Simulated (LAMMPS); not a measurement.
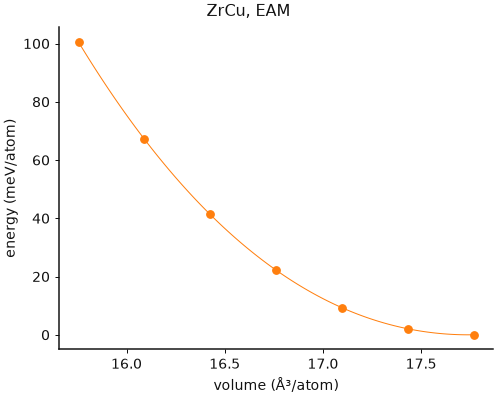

How it was computed, with LAMMPS 22 Jul 2025 update 4: interatomic potential or force field; energies at scaled volumes of the given cell, shape and fractions fixed unless a setting frees them, counted from the fit's minimum, third-order Birch-Murnaghan fit.

| setting | value |
| --- | --- |
| method | EAM |
| potentials | Zhou04_create_eam |

Cell as given: a = 3.687 Å, b = 3.661 Å, c = 3.524 Å, α = 61.70°, β = 60.97°, γ = 57.33°; 2 atoms.

Caption: Energy against volume for ZrCu, space group Fmmm (No. 69) (cell built by us, not taken from a database).

A third-order Birch–Murnaghan fit gives V0 = 17.74 Å³/atom, B0 = 120 GPa and B′ = 3.7. The energy falls from 101 meV/atom at volume 15.76 Å³/atom to 0 meV/atom at 17.77 Å³/atom.

Keep in mind: cross terms by mixing rule; the fit and the printed pressures don't fully agree, or the minimum lies near the end of the range; shape and atomic fractions are frozen while scaling, which makes layered, chain and framework solids too stiff.

The LAMMPS run behind this took 0.1 s of wall time on one thread of Arm Neoverse V1. The host was shared with other jobs.
